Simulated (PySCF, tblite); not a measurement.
# GaH₆NO₃Si, a small molecule taken as a stand-in for a surface group (gallium hydroxide): NMR shifts, core binding energies and electronic excitations

What NMR shifts, core binding energies and electronic excitations should one expect for `N[SiH2][O][Ga]([OH])[OH]`?

Programs: tblite 0.8.0 and PySCF 2.14.0. All values are calculated, for the isolated system unless a continuum is named. Atoms count from 0, parts from 1.

## 1. The system as given

12 atoms, charge 0, multiplicity 1; geometry: distance geometry start.

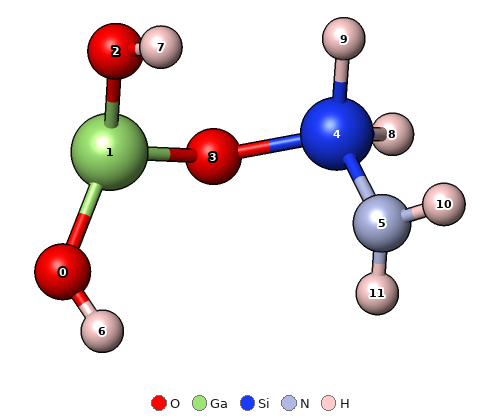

The starting geometry (oxygen red, gallium green, silicon blue, nitrogen light blue, hydrogen pink), atoms numbered.

## 2. Relaxing the cluster with GFN2-xTB

What the job is given:

```
{"job": {"kind": "relax", "xc": "GFN2-xTB", "basis": "xTB"}, "charge": 0, "multiplicity": 1}
O      2.864631     0.261348     0.779050
Ga     1.704353    -1.065592     1.399857
O      0.708393    -0.645989     2.932031
O      0.801018    -2.082537     0.076256
Si    -0.890269    -1.842051    -0.381208
N     -1.131735    -0.211266    -1.101731
H      2.732924     0.821432    -0.031502
H     -0.021303    -0.018670     2.979209
H     -1.262497    -2.858299    -1.301582
H     -1.702837    -1.974339     0.791405
H     -2.105079     0.152416    -1.107039
H     -0.567583     0.005759    -1.910088
```

Method: GFN2-xTB geometry optimisation, gas phase.

On the command line:

```bash
OMP_NUM_THREADS=1 python cluster_run.py task.json out
```

The driver reads the jobs from task.json and runs them one after another.

What it wrote:

```text
step      E/eV     max force
  0    -577.60894    2.668
  1    -577.89207    1.833
  2    -578.16381    1.612
  3    -578.28055    1.733
  4    -578.53480    0.744
  5    -578.56877    0.416
  6    -578.59252    0.429
  7    -578.61593    0.481
  8    -578.63179    0.384
  9    -578.64158    0.258
 10    -578.64958    0.253
 11    -578.65943    0.431
 12    -578.67253    0.460
 13    -578.68459    0.292
 14    -578.69247    0.221
 15    -578.69805    0.185
 16    -578.70408    0.218
 17    -578.71055    0.218
 18    -578.71806    0.261
 19    -578.72683    0.256
 20    -578.73603    0.297
 21    -578.74270    0.312
 22    -578.74199    0.560
 23    -578.74918    0.181
 24    -578.75145    0.148
 25    -578.75619    0.150
 26    -578.75987    0.136
 27    -578.76340    0.118
 28    -578.76533    0.130
 29    -578.76672    0.177
 30    -578.76922    0.133
 31    -578.77435    0.145
 32    -578.77749    0.119
 33    -578.77866    0.115
 34    -578.77982    0.108
 35    -578.78139    0.147
 36    -578.78321    0.178
 37    -578.78503    0.153
 38    -578.78634    0.088
 39    -578.78734    0.087
 40    -578.78845    0.118
 41    -578.79027    0.169
 42    -578.79205    0.147
 43    -578.79348    0.116
 44    -578.79479    0.122
 45    -578.79691    0.175
 46    -578.80058    0.296
 47    -578.80543    0.340
 48    -578.80909    0.229
 49    -578.81069    0.174
 50    -578.81183    0.117
 51    -578.81284    0.109
 52    -578.81550    0.134
 53    -578.81877    0.159
 54    -578.82020    0.148
 55    -578.82142    0.081
 56    -578.82230    0.076
 57    -578.82393    0.119
 58    -578.82681    0.227
 59    -578.82997    0.290
 60    -578.83484    0.161
 61    -578.83747    0.131
 62    -578.84062    0.151
 63    -578.84233    0.299
 64    -578.84762    0.292
 65    -578.85758    0.236
 66    -578.86998    0.627
 67    -578.86271    0.831
 68    -578.88088    0.263
 69    -578.88415    0.365
 70    -578.88768    0.352
 71    -578.89417    0.210
 72    -578.89633    0.575
 73    -578.90535    0.262
 74    -578.91632    0.236
 75    -578.92403    0.887
 76    -578.95287    0.506
 77    -578.97759    0.414
 78    -578.98390    1.104
 79    -579.02570    0.665
 80    -579.05187    0.696
 81    -579.07428    0.969
 82    -579.09318    0.421
 83    -579.10460    0.451
 84    -579.13348    0.336
 85    -579.15352    0.300
 86    -579.16885    0.327
 87    -579.18140    0.429
 88    -579.19185    0.241
 89    -579.19873    0.339
 90    -579.20498    0.201
 91    -579.20926    0.174
 92    -579.21441    0.157
 93    -579.21841    0.158
 94    -579.22189    0.197
 95    -579.22468    0.134
 96    -579.22730    0.224
 97    -579.23019    0.202
 98    -579.23332    0.190
 99    -579.23597    0.155
100    -579.23868    0.174
101    -579.24265    0.130
102    -579.24557    0.117
103    -579.24759    0.099
104    -579.24884    0.092
105    -579.24995    0.089
106    -579.25120    0.097
107    -579.25284    0.117
108    -579.25452    0.136
109    -579.25625    0.126
110    -579.25751    0.119
111    -579.25839    0.090
112    -579.25894    0.079
113    -579.25958    0.062
114    -579.26005    0.057
115    -579.26046    0.051
116    -579.26088    0.055
117    -579.26145    0.068
118    -579.26217    0.068
119    -579.26298    0.084
120    -579.26381    0.109
121    -579.26481    0.141
122    -579.26595    0.131
123    -579.26688    0.090
124    -579.26771    0.072
125    -579.26848    0.064
126    -579.26908    0.048
127    -579.26953    0.070
128    -579.26979    0.041
129    -579.27003    0.032
130    -579.27022    0.039
131    -579.27046    0.030
132    -579.27064    0.028
133    -579.27073    0.027
134    -579.27080    0.027
135    -579.27087    0.020
136    -579.27092    0.016
137    -579.27096    0.017
138    -579.27099    0.017
139    -579.27101    0.017
140    -579.27105    0.023
141    -579.27111    0.034
142    -579.27119    0.044
143    -579.27132    0.054
144    -579.27152    0.054
145    -579.27173    0.036
146    -579.27188    0.027
147    -579.27195    0.025
148    -579.27195    0.064
149    -579.27201    0.019
150    -579.27203    0.014
151    -579.27204    0.005
```

The steps of the relaxation:

```csv
step,energy from step 0 (eV),largest force (eV/Å)
0,0.0000,2.6683
6,-0.9836,0.4283
12,-1.0636,0.4602
18,-1.1091,0.2615
24,-1.1425,0.1477
30,-1.1603,0.1331
36,-1.1743,0.1779
42,-1.1831,0.1470
48,-1.2002,0.2285
54,-1.2113,0.1482
60,-1.2259,0.1608
66,-1.2610,0.6277
72,-1.2874,0.5751
78,-1.3750,1.1045
84,-1.5245,0.3363
90,-1.5960,0.2014
96,-1.6184,0.2239
102,-1.6366,0.1173
108,-1.6456,0.1368
114,-1.6511,0.0572
120,-1.6549,0.1088
126,-1.6601,0.0479
132,-1.6617,0.0280
138,-1.6621,0.0175
144,-1.6626,0.0544
150,-1.6631,0.0141
151,-1.6631,0.0051
```

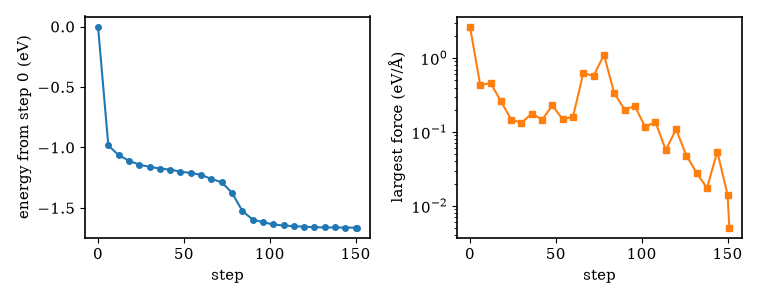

Energy and force, step by step.

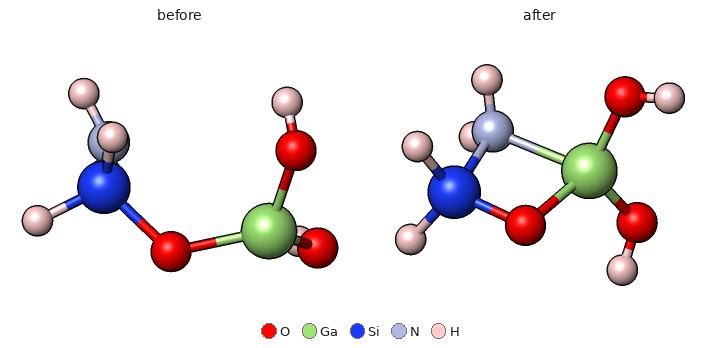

The geometry before (left) and after (right).

Distances of close pairs at the start and the end, largest changes first:

```csv
bond,before (Å),after (Å),change (Å)
Ga1–N5,3.877,2.081,-1.796
Ga1–Si4,3.241,2.661,-0.580
O3–Si4,1.768,1.577,-0.191
Ga1–O2,1.875,1.734,-0.141
O0–Ga1,1.869,1.736,-0.133
Si4–N5,1.799,1.849,+0.050
Ga1–O3,1.898,1.942,+0.044
Si4–H8,1.421,1.460,+0.039
```

Bonds that formed: Ga1–N5.

## 3. Optimising the geometry at PBE0-D3(BJ)/def2-SVP

What the job is given:

```
{"job": {"xc": "PBE0", "basis": "def2-SVP", "d3": "d3bj", "grid": 2, "kind": "geom", "shake": 0.01}, "charge": 0, "multiplicity": 1}
O      2.279635     0.997605     0.109709
Ga     0.719004     0.413128     0.643215
O     -0.056953     0.976449     2.089934
O      0.512017    -1.469034     0.264855
Si    -0.749906    -1.340233    -0.725294
N     -0.872897     0.516319    -0.692422
H      2.784873     0.491766    -0.499484
H      0.444890     1.019412     2.926381
H     -0.452196    -1.635922    -2.091000
H     -2.031081    -1.799214    -0.193005
H     -1.723081     0.837338    -0.225328
H     -0.815816     0.964802    -1.590561
```

What it wrote:

```text
step   0  E = -2497.31544549  max force = 0.036581
step   1  E = -2497.32197609  max force = 0.021303
step   2  E = -2497.32402048  max force = 0.006031
step   3  E = -2497.32447016  max force = 0.002090
step   4  E = -2497.32458074  max force = 0.002002
step   5  E = -2497.32466373  max force = 0.001150
step   6  E = -2497.32471262  max force = 0.001092
step   7  E = -2497.32479628  max force = 0.001349
step   8  E = -2497.32486128  max force = 0.001435
step   9  E = -2497.32490883  max force = 0.000925
step  10  E = -2497.32493520  max force = 0.000680
step  11  E = -2497.32495255  max force = 0.000438
step  12  E = -2497.32496480  max force = 0.000376
optimisation converged
```

Wall time 4.3 min (1 thread of Arm Neoverse N1, shared host); peak memory 0.69 GiB.

Along the way:

```csv
step,energy from step 0 (eV),largest force component (eV/Å)
0,0.0000,1.8811
1,-0.1777,1.0954
2,-0.2333,0.3101
3,-0.2456,0.1075
4,-0.2486,0.1029
5,-0.2508,0.0591
6,-0.2522,0.0562
7,-0.2544,0.0694
8,-0.2562,0.0738
9,-0.2575,0.0476
10,-0.2582,0.0350
11,-0.2587,0.0225
12,-0.2590,0.0193
```

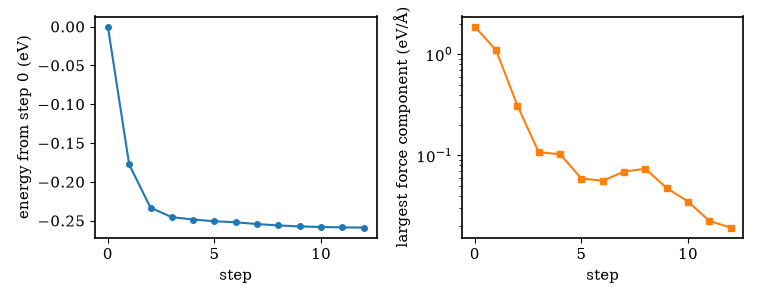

Energy and force, step by step.

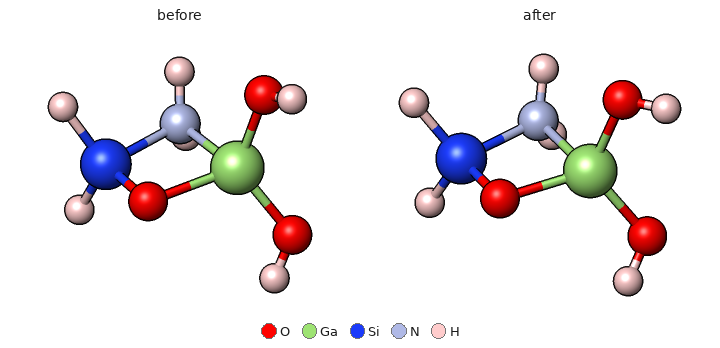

Before and after, at one scale.

Distances of close pairs at the start and the end, largest changes first:

```csv
bond,before (Å),after (Å),change (Å)
Si4–H8,1.429,1.491,+0.062
Ga1–N5,2.081,2.134,+0.054
Ga1–O3,1.931,1.879,-0.052
Ga1–O2,1.736,1.788,+0.052
O0–Ga1,1.750,1.792,+0.042
Si4–N5,1.861,1.829,-0.032
Si4–H9,1.461,1.489,+0.027
O0–H6,0.939,0.962,+0.023
```

The next job starts from the end point, and lists it.

```csv
at the end point,value
point group (found at 0.08 Å tolerance),C1
"rotational constants (GHz, main isotopes)","3.444, 1.554, 1.408"
dipole moment (D),3.21
```

## 4. Shielding tensors: PBE0/pcSseg-1

What the job is given:

```
{"job": {"kind": "nmr", "xc": "PBE0", "basis": "pcSseg-1"}, "charge": 0, "multiplicity": 1}
O      2.269307     0.969571     0.029793
Ga     0.754611     0.264583     0.678057
O      0.076294     0.866662     2.218498
O      0.407366    -1.520924     0.208716
Si    -0.874474    -1.296940    -0.773077
N     -0.907491     0.526166    -0.635198
H      2.845957     0.306184    -0.362320
H      0.729642     1.307123     2.770024
H     -0.662344    -1.637186    -2.208847
H     -2.178387    -1.830691    -0.292175
H     -1.694318     0.947392    -0.139678
H     -0.728215     1.072074    -1.477789
```

Method: GIAO PBE0/pcSseg-1 NMR shielding, non-relativistic, gas phase.

What it wrote:

```text
coarse grid: 49320 points
cycle   1  E = -2497.2479603277  dE =  1.299e-01  |g| = 1.641e+00  |ddm| = 3.443e+00
cycle   2  E = -2496.4300108880  dE =  8.179e-01  |g| = 2.654e+00  |ddm| = 2.895e+00
cycle   3  E = -2497.6215018739  dE = -1.191e+00  |g| = 2.920e-01  |ddm| = 2.205e+00
cycle   4  E = -2497.6335326994  dE = -1.203e-02  |g| = 1.507e-01  |ddm| = 2.714e-01
cycle   5  E = -2497.6370904426  dE = -3.558e-03  |g| = 3.568e-02  |ddm| = 1.078e-01
cycle   6  E = -2497.6372945599  dE = -2.041e-04  |g| = 9.795e-03  |ddm| = 2.657e-02
cycle   7  E = -2497.6373100574  dE = -1.550e-05  |g| = 2.143e-03  |ddm| = 7.615e-03
cycle   8  E = -2497.6373108923  dE = -8.349e-07  |g| = 7.102e-04  |ddm| = 1.657e-03
final grid: 102064 points
cycle   9  E = -2497.6373976853  dE =  2.466e-08  |g| = 9.250e-04  |ddm| = 1.182e-03
cycle  10  E = -2497.6373975642  dE =  1.211e-07  |g| = 1.248e-03  |ddm| = 1.404e-03
cycle  11  E = -2497.6373978128  dE = -2.486e-07  |g| = 1.131e-04  |ddm| = 8.456e-04
cycle  12  E = -2497.6373978148  dE = -1.985e-09  |g| = 1.544e-05  |ddm| = 7.683e-05
cycle  13  E = -2497.6373978148  dE = -4.729e-11  |g| = 6.867e-06  |ddm| = 1.393e-05
converged SCF energy = -2497.6373978148

GIAO shielding tensors (ppm)
atom      isotropic    diamagn.    paramagn.     s11        s22        s33       span
  0 O      309.090     393.853     -84.763    283.867    308.418    334.984     51.117
  1 Ga    1528.110    2643.215   -1115.105   1296.979   1543.286   1744.064    447.085
  2 O      311.470     391.006     -79.537    285.207    310.437    338.765     53.559
  3 O      213.115     398.737    -185.621    149.888    163.406    326.053    176.165
  4 Si     372.749     879.424    -506.675    329.644    346.020    442.583    112.939
  5 N      207.587     325.636    -118.049    153.996    224.253    244.511     90.515
  6 H       30.653      32.368      -1.714     21.914     25.373     44.674     22.760
  7 H       30.478      30.107       0.371     21.065     24.560     45.808     24.743
  8 H       26.147      28.643      -2.496     22.950     23.273     32.218      9.268
  9 H       26.063      28.314      -2.251     22.857     23.193     32.138      9.281
 10 H       28.759      32.192      -3.433     22.652     25.255     38.371     15.718
 11 H       28.973      32.337      -3.364     23.329     24.515     39.075     15.747
```

It took 39 s on 1 thread of Arm Neoverse N1, shared host; peak memory 0.91 GiB.

The references, computed at this level on geometries of the same kind, shield at (ppm): ¹H TMS 31.27, ²⁹Si TMS 352.0, ¹⁵N NH3 265.7, ¹⁷O H2O 334.6, ⁷¹Ga GaH4- 1710. Their shielding less the atom's gives the shift. The references are single molecules in the gas phase, so shifts against H2O, NH3, PH3, H3PO4 or CFCl3 are not on the usual liquid scales and can be off by tens of ppm. Shifts against hydride references such as AlH4− lie on their own scale.

```csv
atoms,environment,σ (ppm),δ (ppm)
H9,,26.06,5.20
H8,,26.15,5.12
H10,,28.76,2.51
H11,,28.97,2.29
H7,hydrogen on an oxygen bonded to Ga,30.48,0.79
H6,hydrogen on an oxygen bonded to Ga,30.65,0.61
O3,"oxygen bonded to Ga, Si",213.1,121.4
O0,"oxygen bonded to Ga, H",309.1,25.5
O2,"oxygen bonded to Ga, H",311.5,23.1
Ga1,,1528,182
Si4,,372.7,-20.8
N5,,207.6,58.1
```

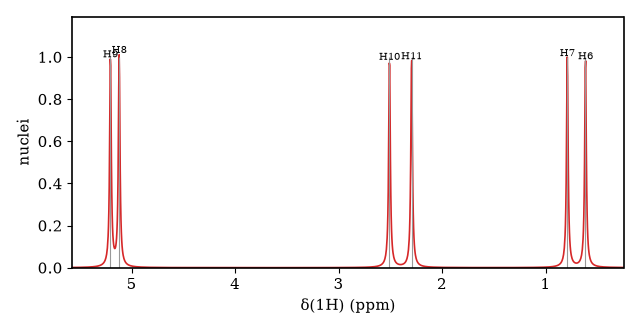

¹H lines at the computed shifts, without couplings. Lines are broadened to a width of 0.02 ppm (Lorentzian).

The run also stored atomic charges by several schemes (e):

```csv
atoms,Mulliken,IAO,Hirshfeld,ESP fit
O0,-0.65,-0.78,-0.40,-0.82
Ga1,1.19,1.11,0.55,1.10
O2,-0.66,-0.78,-0.39,-0.78
O3,-0.77,-0.88,-0.40,-0.70
Si4,0.91,1.09,0.43,0.86
N5,-0.74,-0.75,-0.23,-0.92
```

IAO charges:

```csv
atom,value (e)
O0,-0.78
Ga1,1.11
O2,-0.78
O3,-0.88
Si4,1.09
N5,-0.75
H6,0.35
H7,0.35
H8,-0.15
H9,-0.14
H10,0.29
H11,0.28
```

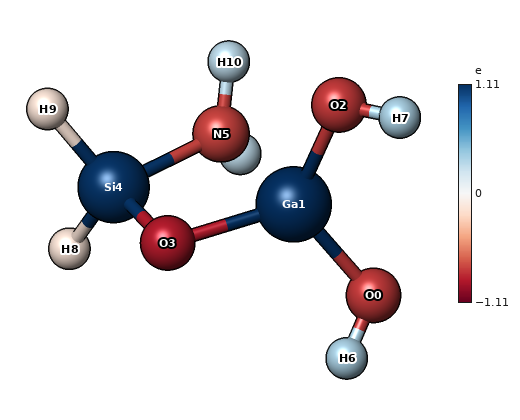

IAO charges, as colours on the atoms.

Mayer bond orders: O0–Ga1 0.93, Ga1–O2 0.91, Ga1–O3 0.63, O3–Si4 1.17, Si4–N5 0.74.

[end of part 1 of 2]
